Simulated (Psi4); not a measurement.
# HF/STO-3G run of C6H12 (3-methyl-1-pentene)

What is the energy change on altering one bond length of C6H12 (3-methyl-1-pentene) at HF/STO-3G? 

Program for the calculation: Psi4 1.11.

1 further run of the same task is left out (set aside as unsound or not needed). Runs told in other sessions of the task aren't counted.

## (1) The system as given

C6H12: 18 atoms, total charge 0, spin state singlet. As SMILES, `C=CC(C)CC`. The shape is that of a PBE0-D4/def2-TZVP optimisation. This is one conformer, not always the lowest.

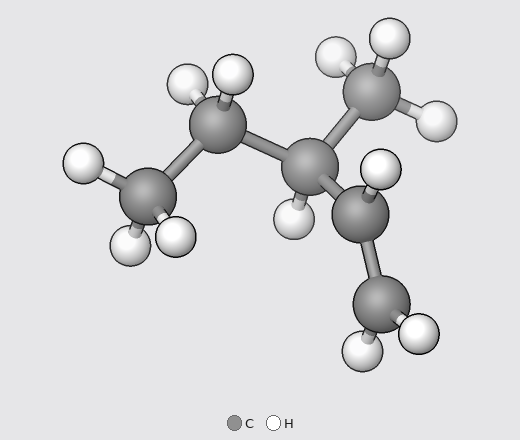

Viewed from a chosen angle; carbon grey, hydrogen white.

## (2) Energy and forces at HF/STO-3G

Input file run_ase.py:

```python
import numpy as np
from ase.calculators.psi4 import Psi4
from ase import Atoms

mol = Atoms(['C', 'C', 'C', 'C', 'C', 'C', 'H', 'H', 'H', 'H', 'H', 'H', 'H', 'H', 'H', 'H', 'H', 'H'], positions=[
    [-1.315800, 1.817470, -0.694280],
    [-0.840960, 0.980370, 0.216650],
    [-0.391010, -0.422800, -0.038270],
    [-1.240690, -1.404020, 0.763640],
    [1.092980, -0.596620, 0.296430],
    [2.020100, 0.230750, -0.575050],
    [-1.407880, 1.524930, -1.736020],
    [-1.631100, 2.821870, -0.435860],
    [-0.763320, 1.313470, 1.252510],
    [-0.526320, -0.633760, -1.106880],
    [-2.298220, -1.313410, 0.507490],
    [-1.139200, -1.216750, 1.837070],
    [-0.927980, -2.434320, 0.574710],
    [1.345170, -1.658490, 0.200800],
    [1.246470, -0.342550, 1.352600],
    [1.905100, -0.034220, -1.630080],
    [3.066080, 0.070280, -0.304280],
    [1.806590, 1.297830, -0.481200],
])
calc = Psi4(atoms=mol, method='scf', basis='STO-3G', memory='2200MB', num_threads=1, charge=0, multiplicity=1, label='c6h12')
calc.psi4.set_options({'puream': True, 'e_convergence': 1e-09, 'd_convergence': 1e-08, 'scf_type': 'pk'})
mol.calc = calc

forces = mol.get_forces()
print(f'energy: {mol.get_potential_energy():.6f} eV')
print('forces / eV A^-1')
print(np.round(forces, 5))
```

The run is started by

```bash
python run_ase.py
```

c6h12.dat, cut to the lines that bear on the results:

```text
[...]
  Running in c1 symmetry.
[...]
  Nuclear repulsion =  240.732335632275181
[...]
  Multiplicity = 1
[...]
  Nalpha       = 24
  Nbeta        = 24
[...]
    Number of basis functions: 42
[...]
   @RHF iter   1:  -231.38343939063640   -5.29592e+00   3.18446e-03 DIIS/ADIIS
[...]
   @RHF iter  10:  -231.39730067839500   -1.67688e-12   4.13006e-09 DIIS
[...]
    Orbital Energies [Eh]
    ---------------------
    Doubly Occupied:
       1A    -11.050939     2A    -11.040627     3A    -11.034414
       4A    -11.032298     5A    -11.019080     6A    -11.005005
       7A     -1.063192     8A     -0.972462     9A     -0.937405
      10A     -0.828119    11A     -0.770013    12A     -0.709990
      13A     -0.597407    14A     -0.584958    15A     -0.558419
      16A     -0.543747    17A     -0.534858    18A     -0.491158
      19A     -0.484083    20A     -0.455679    21A     -0.434037
      22A     -0.422186    23A     -0.411452    24A     -0.305538
[...]
  @RHF Final Energy:  -231.39730067839500
   => Energetics <=
    Nuclear Repulsion Energy =            240.7323356322751806
    One-Electron Energy =                -789.6851421472035781
    Two-Electron Energy =                 317.5555058365333707
    Total Energy =                       -231.3973006783950268
[...]
 Multipole Moments:
 ------------------------------------------------------------------------------------
     Multipole            Electronic (a.u.)      Nuclear  (a.u.)        Total (a.u.)
 ------------------------------------------------------------------------------------
 L = 1.  Multiply by 2.5417464519 to convert [e a0] to [Debye]
 Dipole X            :         -1.5853735            1.6262853            0.0409117
 Dipole Y            :          1.3676187           -1.4571433           -0.0895246
 Dipole Z            :         -0.0295408            0.0743413            0.0448005
 Magnitude           :                                                    0.1081458
[...]
  -Total Gradient:
     Atom            X                  Y                   Z
    ------   -----------------  -----------------  -----------------
       1       -0.009156342826     0.018170290298    -0.015530227298
       2        0.017610677208    -0.044732992803     0.007548540493
       3        0.000584914570     0.009178503404     0.025644862877
       4        0.012004674092     0.016870205222    -0.015235266127
       5       -0.008145528271     0.018886529116    -0.023415553661
       6       -0.014344403444    -0.013765342858     0.017038180203
       7        0.000526773917    -0.003016592777    -0.003610700814
       8       -0.000708794991     0.002503778607     0.002069938882
       9        0.000302197560     0.001821340011     0.004621331616
      10       -0.000450141292     0.000140819416    -0.006882907082
      11       -0.005324692251     0.000301181819    -0.000336578237
      12        0.000459529071     0.000906513965     0.007011334968
[...]
```

On the terminal:

```text
energy: -6296.641274 eV
forces / eV A^-1
[[ 4.70840e-01 -9.34350e-01  7.98600e-01]
 [-9.05580e-01  2.30026e+00 -3.88160e-01]
 [-3.00800e-02 -4.71980e-01 -1.31871e+00]
 [-6.17310e-01 -8.67500e-01  7.83430e-01]
 [ 4.18860e-01 -9.71180e-01  1.20408e+00]
 [ 7.37620e-01  7.07840e-01 -8.76140e-01]
 [-2.70900e-02  1.55120e-01  1.85670e-01]
 [ 3.64500e-02 -1.28750e-01 -1.06440e-01]
 [-1.55400e-02 -9.36600e-02 -2.37640e-01]
 [ 2.31500e-02 -7.24000e-03  3.53930e-01]
 [ 2.73810e-01 -1.54900e-02  1.73100e-02]
 [-2.36300e-02 -4.66100e-02 -3.60540e-01]
 [-1.14710e-01  3.05060e-01  1.71600e-02]
 [-4.61000e-03  3.26590e-01 -5.74500e-02]
 [ 4.80000e-04 -1.61000e-02 -3.75840e-01]
 [ 1.98100e-02  4.17200e-02  3.39190e-01]
 [-2.96090e-01  1.20000e-02 -1.03700e-02]
 [ 5.36100e-02 -2.95730e-01  3.19100e-02]]
```

Run time: 3.3 s. Hardware: 1 thread of AMD EPYC 7B13 (Zen 3), shared host; peak memory 0.2 GiB.

## (3) The distorted shape

Input file calc.py:

```python
import psi4

psi4.set_memory('2200 MB')
psi4.set_num_threads(1)
psi4.set_output_file('output.dat', False)

mol = psi4.geometry("""
0 1
C     -1.251737     1.497298    -0.722439
C     -0.776897     0.660198     0.188491
C     -0.326947    -0.742972    -0.066429
C     -1.176627    -1.724192     0.735481
C      1.157043    -0.916792     0.268271
C      2.084163    -0.089422    -0.603209
H     -1.343817     1.204758    -1.764179
H     -1.567037     2.501698    -0.464019
H     -0.699257     0.993298     1.224351
H     -0.462257    -0.953932    -1.135039
H     -2.234157    -1.633582     0.479331
H     -1.075137    -1.536922     1.808911
H     -0.863917    -2.754492     0.546551
H      1.409233    -1.978662     0.172641
H      1.310533    -0.662722     1.324441
H      1.969163    -0.354392    -1.658239
H      3.130143    -0.249892    -0.332439
H      1.806590     1.297830    -0.481200
symmetry c1
""")

options = {'basis': 'STO-3G', 'reference': 'rhf', 'puream': True, 'e_convergence': 1e-09, 'd_convergence': 1e-08, 'scf_type': 'pk'}
psi4.set_options(options)

result, w = psi4.gradient('hf', return_wfn=True)
psi4.oeprop(w, 'MULLIKEN_CHARGES', 'MAYER_INDICES', 'LOWDIN_CHARGES')
print('gradient / Eh bohr^-1')
print(result.np.round(6))
print(f'energy = {w.energy():.10f} Eh')
```

The run is started by

```bash
python calc.py
```

output.dat, cut to the lines that bear on the results:

```text
[...]
  Running in c1 symmetry.
[...]
  Nuclear repulsion =  239.740287381113149
[...]
  Multiplicity = 1
[...]
  Nalpha       = 24
  Nbeta        = 24
[...]
    Number of basis functions: 42
[...]
   @RHF iter   1:  -231.32273043480976   -5.41412e+00   3.30552e-03 ADIIS/DIIS
[...]
   @RHF iter  10:  -231.33783186487130   -3.46745e-12   5.64240e-09 DIIS
[...]
  @RHF Final Energy:  -231.33783186487130
   => Energetics <=
    Nuclear Repulsion Energy =            239.7402873811131485
    One-Electron Energy =                -787.7836870550756885
    Two-Electron Energy =                 316.7055678090912352
    Total Energy =                       -231.3378318648713048
[...]
 Multipole Moments:
 ------------------------------------------------------------------------------------
     Multipole            Electronic (a.u.)      Nuclear  (a.u.)        Total (a.u.)
 ------------------------------------------------------------------------------------
 L = 1.  Multiply by 2.5417464519 to convert [e a0] to [Debye]
 Dipole X            :         -1.5348950            1.5748652            0.0399702
 Dipole Y            :          1.0472594           -1.2001578           -0.1528985
 Dipole Z            :         -0.0484095            0.0969430            0.0485336
 Magnitude           :                                                    0.1653211
[...]
  -Total Gradient:
     Atom            X                  Y                   Z
    ------   -----------------  -----------------  -----------------
       1       -0.008712310401     0.018163154104    -0.015431857850
       2        0.017953841991    -0.044521295255     0.007345024762
       3        0.001100970544     0.009423359748     0.025510792034
       4        0.012018490714     0.016930719069    -0.015239737090
       5       -0.006344749638     0.012657907285    -0.024426812339
       6        0.012895331161    -0.139242522560     0.003323813487
       7        0.000495015003    -0.003029737868    -0.003631340213
       8       -0.000673116293     0.002535202888     0.002039636059
       9        0.000300083543     0.001855137385     0.004599268463
      10       -0.000472731911     0.000135421373    -0.006849137871
      11       -0.005345541585     0.000306592088    -0.000330026732
      12        0.000463243109     0.000902018403     0.007017586255
[...]
```

Standard output:

```text
gradient / Eh bohr^-1
[[-8.71200e-03  1.81630e-02 -1.54320e-02]
 [ 1.79540e-02 -4.45210e-02  7.34500e-03]
 [ 1.10100e-03  9.42300e-03  2.55110e-02]
 [ 1.20180e-02  1.69310e-02 -1.52400e-02]
 [-6.34500e-03  1.26580e-02 -2.44270e-02]
 [ 1.28950e-02 -1.39243e-01  3.32400e-03]
 [ 4.95000e-04 -3.03000e-03 -3.63100e-03]
 [-6.73000e-04  2.53500e-03  2.04000e-03]
 [ 3.00000e-04  1.85500e-03  4.59900e-03]
 [-4.73000e-04  1.35000e-04 -6.84900e-03]
 [-5.34600e-03  3.07000e-04 -3.30000e-04]
 [ 4.63000e-04  9.02000e-04  7.01800e-03]
 [ 2.25000e-03 -5.89600e-03 -3.46000e-04]
 [-7.87000e-04 -5.88500e-03  1.97200e-03]
 [ 1.20000e-05  8.86000e-04  7.15100e-03]
 [ 1.36300e-03 -4.94800e-03 -3.67700e-03]
 [ 3.37300e-03 -4.66500e-03 -1.53300e-03]
 [-2.98890e-02  1.44392e-01  1.25060e-02]]
energy = -231.3378318649 Eh
```

Run time: 3.3 s. Hardware: 1 thread of AMD EPYC 7B13 (Zen 3), shared host; peak memory 0.18 GiB.

## (4) Outcome

Level: HF/STO-3G.

| quantity | value |
| --- | --- |
| first shape: total energy | -231.39730 Eh |
| first shape: dipole moment | 0.27 D |
| first shape: HOMO energy | -8.31 eV |
| first shape: LUMO energy | 8.85 eV |
| first shape: HOMO–LUMO gap | 17.17 eV |
| first shape: largest force on an atom | 2.502 eV/Å |
| distorted shape: total energy | -231.33783 Eh |
| distorted shape: dipole moment | 0.42 D |
| distorted shape: HOMO energy | -8.28 eV |
| distorted shape: LUMO energy | 8.86 eV |
| distorted shape: HOMO–LUMO gap | 17.14 eV |
| distorted shape: largest force on an atom | 7.610 eV/Å |
| energy change with the C6–H18 bond stretched from 1.092 to 1.420 Å | 1.618 eV |

In words: With the C6–H18 bond stretched from 1.092 to 1.420 Å the energy rises by 1.62 eV (37 kcal/mol). The first shape isn't relaxed at this level, so the change isn't measured from a minimum. The minimal basis adds a large error of its own. The largest force (first shape) is 2.50 eV/Å: the shape isn't a stationary point for this species at this level. Mulliken charges (distorted shape) run from -0.17 on C4 to +0.06 on H11; they depend strongly on the basis.
